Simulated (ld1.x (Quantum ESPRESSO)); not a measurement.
# A TM potential for N, from input to tests

Do these settings give a usable potential? It is generated, then checked for transferability, scattering, ghosts and hardness.

Program: ld1.x (Quantum ESPRESSO) 7.5. Reference atom: PBEsol, scalar-relativistic, spherical and spin-unpolarised. All values are calculated.

### Step 1. Starting point

Typed settings, in words:

| Property | Result |
| --- | --- |
| element | nitrogen (N, Z = 7) |
| type | norm-conserving Troullier–Martins (Kleinman–Bylander form) |
| frozen core | [He] |
| valence charge | 5 |
| reference configuration | 2s2 2p3 |
| partial waves | 2p (bound): rc 2.35 bohr; 2s (bound): rc 0.75 bohr |
| local potential | the s channel |
| core correction | not asked for |

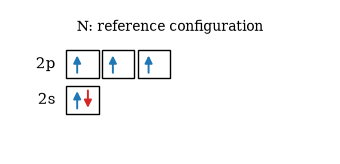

The outer shells as boxes. The arrows follow Hund's rule for the drawing; the calculation itself is spin-unpolarised.

An earlier all-electron run gives the scale for the radii.

All-electron outer shells of the reference configuration (PBEsol, scalar-relativistic, ld1.x):

```json
{"shell": "1s", "level (eV)": "-383.09", "outermost node (bohr)": "–", "outermost maximum (bohr)": "0.15"}
{"shell": "2s", "level (eV)": "-18.46", "outermost node (bohr)": "0.32", "outermost maximum (bohr)": "1.02"}
{"shell": "2p", "level (eV)": "-7.04", "outermost node (bohr)": "–", "outermost maximum (bohr)": "0.98"}
```

### Step 2. Generating the potential

Contents of N.in:

```
 &input
   title='N', zed=7., rel=1, dft='PBESOL', iswitch=3,
   config='[He] 2s2 2p3',
   nld=2, rlderiv=2.55, eminld=-3.0, emaxld=5.0, deld=0.02
 /
 &inputp
   pseudotype=2, tm=.true., lloc=0,
   nlcc=.false.,
   file_pseudopw='N.UPF', file_wfcaegen='ae.wfc', file_wfcncgen='nc.wfc', file_beta='beta', file_chi='chi'
 /
2
2P  2  1   3.00   0.00  2.35  2.35  0.0
2S  1  0   2.00   0.00  0.75  0.75  0.0
 &test
   configts(1)='2s2 2p3'
 /
```

The run is started by

```bash
$ ld1.x < N.in > N.out
```

The output, N.out (without the banner and most projector matrices):

```text
     Program LD1 v.7.5
     --------------------------- All-electron run ----------------------------

     N
     scalar relativistic calculation

     atomic number is  7.00
     dft =PBESOL   lsd =0 sic =0 latt =0  beta=0.20 tr2=1.0E-14
     Exchange-correlation= PBESOL
                           (   1   4  10   8   0   0   0)
     mesh =1085 r(mesh) =  99.89202 a.u. xmin = -7.00 dx = 0.01250
     1 Ry =  13.60569312 eV, c = 137.03599908

     n l     nl                  e(Ry)          e(Ha)          e(eV)
     1 0     1S 1( 2.00)       -28.1565       -14.0782      -383.0885
     2 0     2S 1( 2.00)        -1.3565        -0.6782       -18.4557
     2 1     2P 1( 3.00)        -0.5171        -0.2586        -7.0361

     final scf error:  8.8E-15 reached in  32 iterations

     Etot =    -108.483644 Ry,     -54.241822 Ha,   -1475.995173 eV

     Ekin =     108.209120 Ry,      54.104560 Ha,    1472.260086 eV
     Encl =    -255.679607 Ry,    -127.839804 Ha,   -3478.698271 eV
     Eh   =      51.672015 Ry,      25.836008 Ha,     703.033585 eV
     Exc  =     -12.685173 Ry,      -6.342587 Ha,    -172.590572 eV

     normalization and overlap integrals

     s(1S/1S) =  1.000000  <r> =   0.2302  <r2> =    0.0717  r(max) =   0.1483
     s(2S/2S) =  1.000000  <r> =   1.3234  <r2> =    2.1269  r(max) =   1.0167
     s(2P/2P) =  1.000000  <r> =   1.4836  <r2> =    2.9125  r(max) =   0.9793

     ------------------------ End of All-electron run ------------------------

     --------------------- Generating NC pseudopotential ---------------------

      Generating local pot.: lloc=0, matching radius rcloc =   0.7500

      Wfc   2P  rcut= 2.349  Using Troullier-Martins method

     ------------------- End of pseudopotential generation -------------------

     [... the all-electron block is printed once more ...]


     Computing logarithmic derivative in   2.54813
     Computing logarithmic derivative in   2.54813
     Computing the partial wave expansion
       no projector for channel:   0
     R is outside the sphere for l=    1 j= 0.00

     ---------------------- Testing the pseudopotential ----------------------

     N
     scalar relativistic calculation

     atomic number is  7.00   valence charge is  5.00
     dft =PBESOL   lsd =0 sic =0 latt =0  beta=0.20 tr2=1.0E-14
     mesh =1085 r(mesh) =  99.89202 xmin = -7.00 dx = 0.01250

     n l     nl             e AE (Ry)        e PS (Ry)    De AE-PS (Ry)
     1 0     2S   1( 2.00)       -1.35647       -1.35647        0.00000
     2 1     2P   1( 3.00)       -0.51714       -0.51714        0.00000

     eps = 4.9E-15  iter = 26

     Etot =    -108.483644 Ry,     -54.241822 Ha,   -1475.995173 eV
     Etotps =   -18.836749 Ry,      -9.418375 Ha,    -256.287030 eV

     Ekin =      10.855217 Ry,       5.427609 Ha,     147.692754 eV
     Encl =     -38.277184 Ry,     -19.138592 Ha,    -520.787620 eV
     Ehrt =      15.860569 Ry,       7.930284 Ha,     215.794033 eV
     Ecxc =      -4.280103 Ry,      -2.140051 Ha,     -58.233763 eV
     Epseu=      -2.995249 Ry,      -1.497624 Ha,     -40.752434 eV

     ---------------------- End of pseudopotential test ----------------------
```

It took 2.5 s on 1 thread of Intel Xeon Platinum 8488C, shared host. This counts the later configuration tests of the new file too.

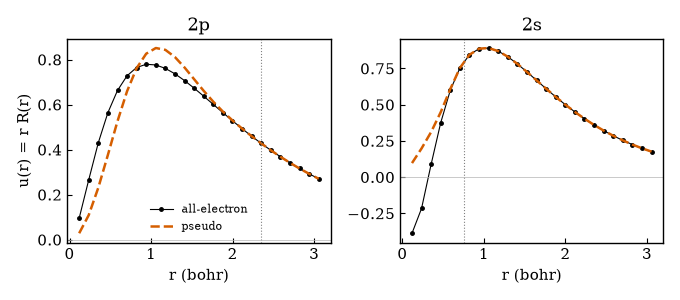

Bound waves of the atom and their pseudo partners (2p, 2s), with the matching radii dotted. The curves join 26 sampled radii.

### Step 3. Transferability test

Contents of N.test.in:

```
 &input
   title='N', zed=7., rel=1, dft='PBESOL', iswitch=2,
   config='[He] 2s2 2p3'
 /
 &test
   file_pseudo='N.UPF', nconf=8,
   configts(1)='2s2 2p3',
   configts(2)='2s2 2p2',
   configts(3)='2s2 2p1',
   configts(4)='2s2 2p0',
   configts(5)='2s1 2p0',
   configts(6)='2s1 2p3',
   configts(7)='2s2 2p2.5',
   configts(8)='2s1 2p4'
 /
```

The run is started by

```bash
$ ld1.x < N.test.in > N.test.out
```

N.test.out, the pseudopotential blocks, each with the warnings that came before it:

```text
     ---------------------- Testing the pseudopotential ----------------------

     N
     scalar relativistic calculation

     atomic number is  7.00   valence charge is  5.00
     dft =PBESOL   lsd =0 sic =0 latt =0  beta=0.20 tr2=1.0E-14
     mesh =1085 r(mesh) =  99.89202 xmin = -7.00 dx = 0.01250

     n l     nl             e AE (Ry)        e PS (Ry)    De AE-PS (Ry)
     1 0     2S   1( 2.00)       -1.35647       -1.35647        0.00000
     2 1     2P   1( 3.00)       -0.51714       -0.51714        0.00000

     eps = 6.6E-15  iter = 17

     Etot =    -108.483644 Ry,     -54.241822 Ha,   -1475.995173 eV
     Etotps =   -18.836749 Ry,      -9.418375 Ha,    -256.287031 eV

     Ekin =      10.855217 Ry,       5.427609 Ha,     147.692753 eV
     Encl =     -38.277184 Ry,     -19.138592 Ha,    -520.787620 eV
     Ehrt =      15.860569 Ry,       7.930284 Ha,     215.794033 eV
     Ecxc =      -4.280103 Ry,      -2.140051 Ha,     -58.233763 eV
     Epseu=      -2.995249 Ry,      -1.497624 Ha,     -40.752433 eV

     ---------------------- End of pseudopotential test ----------------------

     ---------------------- Testing the pseudopotential ----------------------

     N
     [...]
     n l     nl             e AE (Ry)        e PS (Ry)    De AE-PS (Ry)
     1 0     2S   1( 2.00)       -2.37440       -2.37189       -0.00251
     2 1     2P   1( 2.00)       -1.51394       -1.49638       -0.01756  !

     eps = 9.5E-15  iter = 12

     Etot =    -107.489880 Ry,     -53.744940 Ha,   -1462.474316 eV
     Etotps =   -17.848946 Ry,      -8.924473 Ha,    -242.847281 eV
     dEtot_ae =       0.993765 Ry
     dEtot_ps =       0.987803 Ry,   Delta E=       0.005961 Ry

     [...]
     ---------------------- End of pseudopotential test ----------------------

     Warning: n=2, l=1 expected 0 nodes, found 1
     ---------------------- Testing the pseudopotential ----------------------

     N
     [...]
     n l     nl             e AE (Ry)        e PS (Ry)    De AE-PS (Ry)
     1 0     2S   1( 2.00)       -3.59861       -3.56669       -0.03193  !
     2 1     2P   1( 1.00)       -2.74620       -2.66230       -0.08390  !

     eps = 7.5E-15  iter = 15

     Etot =    -105.377725 Ry,     -52.688863 Ha,   -1433.736989 eV
     Etotps =   -15.782149 Ry,      -7.891074 Ha,    -214.727074 eV
     dEtot_ae =       3.105919 Ry
     dEtot_ps =       3.054601 Ry,   Delta E=       0.051319 Ry

     [...]
     ---------------------- End of pseudopotential test ----------------------

     ---------------------- Testing the pseudopotential ----------------------

     N
     [...]
     n l     nl             e AE (Ry)        e PS (Ry)    De AE-PS (Ry)
     1 0     2S   1( 2.00)       -4.98722       -4.87905       -0.10818  !
     2 1     2P   1( 0.00)       -4.17580       -3.94894       -0.22686  !

     eps = 8.9E-15  iter = 15

     Etot =    -101.931767 Ry,     -50.965884 Ha,   -1386.852344 eV
     Etotps =   -12.484070 Ry,      -6.242035 Ha,    -169.854427 eV
     dEtot_ae =       6.551877 Ry
     dEtot_ps =       6.352679 Ry,   Delta E=       0.199198 Ry

     [...]
     ---------------------- End of pseudopotential test ----------------------

     ---------------------- Testing the pseudopotential ----------------------

     N
     [...]
     n l     nl             e AE (Ry)        e PS (Ry)    De AE-PS (Ry)
     1 0     2S   1( 1.00)       -6.41075       -6.27226       -0.13848  !
     2 1     2P   1( 0.00)       -5.66962       -5.31571       -0.35392  !

     eps = 6.2E-15  iter = 18

     Etot =     -96.234359 Ry,     -48.117179 Ha,   -1309.335152 eV
     Etotps =    -6.909342 Ry,      -3.454671 Ha,     -94.006382 eV
     dEtot_ae =      12.249286 Ry
     dEtot_ps =      11.927408 Ry,   Delta E=       0.321878 Ry

     [...]
     ---------------------- End of pseudopotential test ----------------------

     ---------------------- Testing the pseudopotential ----------------------

     N
     [...]
     n l     nl             e AE (Ry)        e PS (Ry)    De AE-PS (Ry)
     1 0     2S   1( 1.00)       -2.38344       -2.40393        0.02049  !
     2 1     2P   1( 3.00)       -1.52190       -1.52757        0.00567  !

     eps = 8.9E-15  iter = 17

     Etot =    -106.628866 Ry,     -53.314433 Ha,   -1450.759623 eV
     Etotps =   -16.972933 Ry,      -8.486467 Ha,    -230.928519 eV
     dEtot_ae =       1.854779 Ry
     dEtot_ps =       1.863816 Ry,   Delta E=      -0.009038 Ry

     [...]
     ---------------------- End of pseudopotential test ----------------------

     ---------------------- Testing the pseudopotential ----------------------

     N
     [...]
     n l     nl             e AE (Ry)        e PS (Ry)    De AE-PS (Ry)
     1 0     2S   1( 2.00)       -1.83603       -1.83681        0.00078
     2 1     2P   1( 2.50)       -0.98296       -0.97835       -0.00461

     eps = 8.9E-15  iter = 24

     Etot =    -108.111540 Ry,     -54.055770 Ha,   -1470.932443 eV
     Etotps =   -18.465517 Ry,      -9.232758 Ha,    -251.236152 eV
     dEtot_ae =       0.372104 Ry
     dEtot_ps =       0.371233 Ry,   Delta E=       0.000871 Ry

     [...]
     ---------------------- End of pseudopotential test ----------------------

     ---------------------- Testing the pseudopotential ----------------------

     N
     [...]
     n l     nl             e AE (Ry)        e PS (Ry)    De AE-PS (Ry)
     1 0     2S   1( 1.00)       -1.38978       -1.39815        0.00837  !
     2 1     2P   1( 4.00)       -0.54835       -0.55528        0.00693  !

     eps = 8.2E-15  iter = 24

     Etot =    -107.643238 Ry,     -53.821619 Ha,   -1464.560865 eV
     Etotps =   -17.995575 Ry,      -8.997787 Ha,    -244.842269 eV
     dEtot_ae =       0.840406 Ry
     dEtot_ps =       0.841175 Ry,   Delta E=      -0.000768 Ry

     [...]
     ---------------------- End of pseudopotential test ----------------------
```

Energies count from the reference configuration 2s2 2p3; the error is all-electron less pseudo. A star marks tests that logged a warning.

| valence configuration | charge | ΔE all-electron (eV) | error AE − PS (meV) |
| --- | --- | --- | --- |
| 2s2 2p2 | +1 | 13.521 | +81 |
| 2s2 2p1 * | +2 | 42.258 | +698 |
| 2s2 2p0 | +3 | 89.143 | +2710 |
| 2s1 2p0 | +4 | 166.660 | +4379 |
| 2s1 2p3 | +1 | 25.236 | -123 |
| 2s2 2p2.5 | +0.5 | 5.063 | +12 |
| 2s1 2p4 | 0 | 11.434 | -10 |

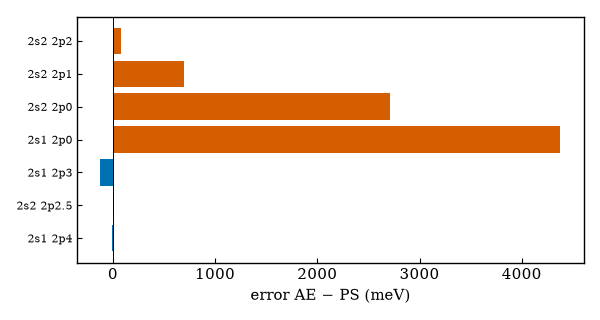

Error of the potential in each test configuration.

### Step 4. Does it scatter like the atom?

Taken from the files of the generation run. The phase is arctan(r·u′/u) with u = r·R, unwrapped, with energies in Ry. A pole is an energy at which the radial function vanishes at the test radius. The pseudo phase is shifted by a multiple of π to meet the all-electron one at the reference energy. Levels narrower than the energy grid can be missing from the poles. The last column is the largest difference on the grid between −1 and +1 Ry.

```tsv
channel	radius (bohr)	reference (Ry)	poles AE	poles PS	window around the reference with phases within 0.05 rad (Ry)	largest difference near zero (rad)
s	2.55	-1.36	-1.14, 4.51	-1.14, 4.46	the whole range	0.004
p	2.55	-0.52	-0.23, 4.52	-0.22	below 1.1	0.029
```

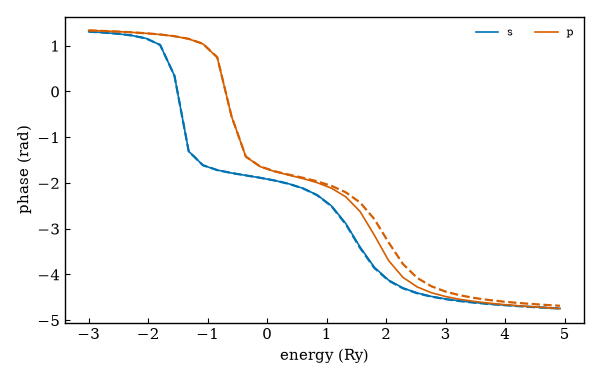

All-electron (solid) and pseudo (dashed) phases against energy.

### Step 5. Cutoff and ghost test in a Bessel basis

This step uses the generator's waves and projectors in a separate script. Basis: spherical Bessel functions vanishing at 20 bohr, q² up to the cutoff; potential fixed at the reference.

All-electron valence levels (Ry): 2p -0.5171, 2s -1.3565. The lowest levels of each channel (Ry) by cutoff; the last column sums, over occupied levels, occupation times the distance from the level at 400 Ry. A positive value at high cutoff is not a bound level.

```
cutoff (Ry)     p #1     s #1    d #1    f #1  Σ f·Δε (mRy)
          8  -0.1806  -1.2214  0.0771  0.1195        1279.8
         18  -0.4784  -1.2582  0.0771  0.1195         312.7
         30  -0.5168  -1.3146  0.0771  0.1195          84.6
         50  -0.5171  -1.3475  0.0771  0.1195          18.0
         80  -0.5171  -1.3488  0.0771  0.1195          15.1
        100  -0.5171  -1.3515  0.0771  0.1195           9.8
        120  -0.5171  -1.3540  0.0771  0.1195           4.8
        180  -0.5171  -1.3558  0.0771  0.1195           1.2
        230  -0.5171  -1.3560  0.0771  0.1195           0.8
        300  -0.5171  -1.3564  0.0771  0.1195           0.1
        400  -0.5171  -1.3564  0.0771  0.1195           0.0
```

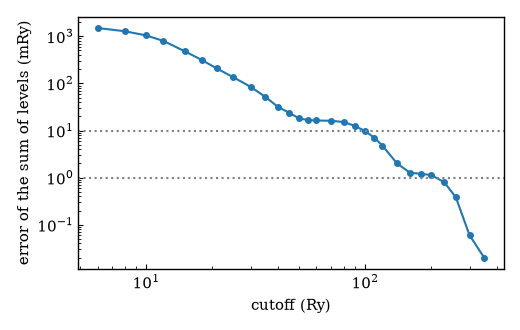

Occupation-weighted error of the valence levels against the cutoff; the dotted lines mark 10 and 1 mRy.

The sum stays within 10 mRy from 100 Ry and within 1 mRy from 230 Ry. The sum leaves out empty levels, which can need more. Ghost test: no level below the all-electron spectrum of its channel (p, s, d, f tested).

### Step 6. Outcome

| quantity | value |
| --- | --- |
| cutoffs for 10 and 1 mRy, occupied levels | 100 Ry and 230 Ry |
| bound ghosts | none found |
| largest test error (AE − PS) | +4379 meV, for 2s1 2p0 |
| largest phase difference near zero energy, channels read | 0.029 rad |

**Reading.** The worst unpolarised test, 2s1 2p0, is off by 4379 meV on 166.7 eV; by total energies transferability rates as poor. That test lies far up in energy; among those under 40 eV, nearer to bonding, the largest error is 123 meV. It counts as hard, with 100 Ry needed at the looser tolerance. The slowest occupied level is 2s: taken alone it needs 140 Ry to come within 1 mRy, against 30 Ry for 2p. The Bessel-basis test finds no level below the valence levels. Near zero energy the phases of the channels with partial waves agree within 0.029 rad.
